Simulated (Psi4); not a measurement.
**BeH2O2 (Be(OH)2): B2PLYP/def2-TZVP (density fitting for correlation)**

What is the energy change on altering one bond length of BeH2O2 (Be(OH)2) at B2PLYP/def2-TZVP (density fitting for correlation)? 

Program for the calculation: Psi4 1.11.

1 further run of the same task is left out (set aside as unsound or not needed).

## (1) Starting point

BeH2O2 has 5 atoms, charge 0, and is taken as a singlet. SMILES: `[OH][Be][OH]`. Geometry: a GFN2-xTB relaxation, a rough one for these elements and not checked as a minimum.

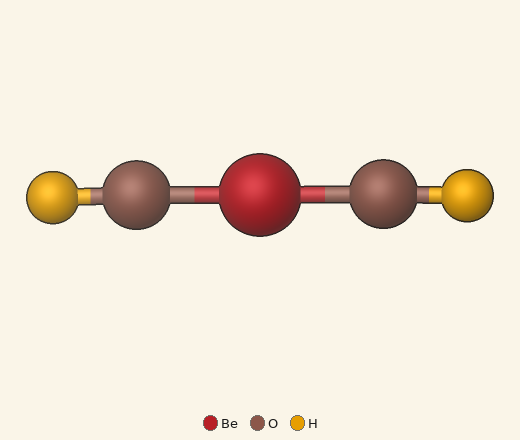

Viewed from a chosen angle; beryllium red, oxygen brown, hydrogen amber.

## (2) A single-point energy at B2PLYP/def2-TZVP (density fitting for correlation)

The input, beh2o2.xyz:

```xyz
5
BeH2O2
Be     0.002550    -0.004700     0.001640
O     -0.177660     0.408560     1.311130
H     -0.310140     0.709990     2.190770
O      0.185700    -0.425820    -1.304360
H      0.299550    -0.688030    -2.199180
```

The input, calc.py:

```python
import psi4

psi4.set_memory(1600000000)
psi4.set_num_threads(1)
psi4.core.set_output_file('output.dat', False)

with open('beh2o2.xyz') as f:
    atoms = ''.join(f.readlines()[2:])
geom = psi4.geometry('0 1\n' + atoms + 'symmetry c1\nno_reorient\nno_com')

options = {'basis': 'def2-TZVP', 'reference': 'rks', 'puream': True, 'e_convergence': 1e-09, 'd_convergence': 1e-08, 'scf_type': 'pk', 'dft_radial_points': 99, 'dft_spherical_points': 590, 'num_frozen_docc': 2}
psi4.set_options(options)

E, wfn = psi4.energy('b2plyp', return_wfn=True)
print(f'b2plyp energy: {E:.10f} Eh')
```

Started as:

```
python calc.py
```

output.dat:

```text
[...]
  Running in c1 symmetry.
[...]
  Nuclear repulsion =   49.921347714579518
[...]
  Multiplicity = 1
[...]
  Nalpha       = 11
  Nbeta        = 11
[...]
    Number of basis functions: 93
[...]
   @RKS iter   1:  -165.94745525563101   -6.92012e-01   1.08436e-02 DIIS/ADIIS
[...]
   @RKS iter   9:  -166.29867102297041   -9.16884e-11   8.01797e-09 DIIS
[...]
    Orbital Energies [Eh]
    ---------------------
    Doubly Occupied:
       1A    -19.693258     2A    -19.693164     3A     -4.279180
       4A     -1.106843     5A     -1.101690     6A     -0.613374
       7A     -0.602012     8A     -0.409511     9A     -0.409500
      10A     -0.376734    11A     -0.376699
[...]
  @RKS Final Energy:  -166.29867102297041
   => Energetics <=
    Nuclear Repulsion Energy =             49.9213477145795181
    One-Electron Energy =                -327.8911323644716731
    Two-Electron Energy =                 121.7131952624147146
    DFT Exchange-Correlation Energy =     -10.0420816354929592
    Empirical Dispersion Energy =           0.0000000000000000
    VV10 Nonlocal Energy =                  0.0000000000000000
    Total Energy =                       -166.2986710229704101
[...]
 Multipole Moments:
 ------------------------------------------------------------------------------------
     Multipole            Electronic (a.u.)      Nuclear  (a.u.)        Total (a.u.)
 ------------------------------------------------------------------------------------
 L = 1.  Multiply by 2.5417464519 to convert [e a0] to [Debye]
 Dipole X            :         -0.1363241            0.1208102           -0.0155139
 Dipole Y            :          0.2890390           -0.2549618            0.0340772
 Dipole Z            :         -0.1131196            0.0988516           -0.0142681
 Magnitude           :                                                    0.0400689
[...]
```

The script printed:

```text
b2plyp energy: -166.4751480509 Eh
```

Run time: 11 s. Hardware: 1 thread of Intel Xeon Platinum 8488C (Sapphire Rapids), shared host; peak memory 0.93 GiB.

## (3) The distorted shape, same level

The input, input.inp:

```
memory 1.6 GB

molecule mol {
  Be    -0.014530     0.034638     0.135885
  O     -0.194740     0.447898     1.445375
  H     -0.327220     0.749328     2.325015
  O      0.168620    -0.386482    -1.170115
  H      0.299550    -0.688030    -2.199180
  symmetry c1
  no_reorient
  no_com
}

set basis def2-TZVP
set puream true
set e_convergence 1e-09
set d_convergence 1e-08
set scf_type pk
set dft_radial_points 99
set dft_spherical_points 590
set num_frozen_docc 2

e_tot = energy('b2plyp')
```

Started as:

```
psi4 -i input.inp -o input.out -n 1
```

input.out:

```text
[...]
  Running in c1 symmetry.
[...]
  Nuclear repulsion =   49.236215470628252
[...]
  Multiplicity = 1
[...]
  Nalpha       = 11
  Nbeta        = 11
[...]
    Number of basis functions: 93
[...]
   @RKS iter   1:  -165.91975756815049   -7.28133e-01   1.08537e-02 ADIIS/DIIS
[...]
   @RKS iter  10:  -166.28068962993476   -1.08002e-12   2.43577e-09 DIIS
[...]
    Orbital Energies [Eh]
    ---------------------
    Doubly Occupied:
       1A    -19.700832     2A    -19.691134     3A     -4.277684
       4A     -1.102558     5A     -1.074017     6A     -0.606494
       7A     -0.570671     8A     -0.405395     9A     -0.405385
      10A     -0.371772    11A     -0.371737
[...]
  @RKS Final Energy:  -166.28068962993476
   => Energetics <=
    Nuclear Repulsion Energy =             49.2362154706282524
    One-Electron Energy =                -326.6736099500944874
    Two-Electron Energy =                 121.1696229473979116
    DFT Exchange-Correlation Energy =     -10.0129180978664412
    Empirical Dispersion Energy =           0.0000000000000000
    VV10 Nonlocal Energy =                  0.0000000000000000
    Total Energy =                       -166.2806896299347557
[...]
 Multipole Moments:
 ------------------------------------------------------------------------------------
     Multipole            Electronic (a.u.)      Nuclear  (a.u.)        Total (a.u.)
 ------------------------------------------------------------------------------------
 L = 1.  Multiply by 2.5417464519 to convert [e a0] to [Debye]
 Dipole X            :          0.5553432           -0.5569968           -0.0016536
 Dipole Y            :         -1.3039750            1.3061371            0.0021621
 Dipole Z            :         -5.5469369            5.4262635           -0.1206734
 Magnitude           :                                                    0.1207041
[...]
```

It took 13 s on 1 thread of Intel Xeon Platinum 8488C (Sapphire Rapids), shared host; peak memory 0.93 GiB.

## (4) Outcome

Level: B2PLYP/def2-TZVP (density fitting for correlation), 2 core orbitals frozen.

```
                                                         quantity          value
                                        first shape: total energy  -166.47515 Eh
                   first shape: HOMO energy (SCF part's orbitals)      -10.25 eV
                   first shape: LUMO energy (SCF part's orbitals)        0.44 eV
                 first shape: HOMO–LUMO gap (SCF part's orbitals)       10.69 eV
                                    distorted shape: total energy  -166.45978 Eh
               distorted shape: HOMO energy (SCF part's orbitals)      -10.12 eV
               distorted shape: LUMO energy (SCF part's orbitals)        0.38 eV
             distorted shape: HOMO–LUMO gap (SCF part's orbitals)       10.50 eV
energy change with the O4–H5 bond stretched from 0.939 to 1.080 Å       0.418 eV
```

In words: With the O4–H5 bond stretched from 0.939 to 1.080 Å the energy rises by 0.42 eV (40.4 kJ/mol). The first shape isn't relaxed at this level, so the change isn't measured from a minimum.
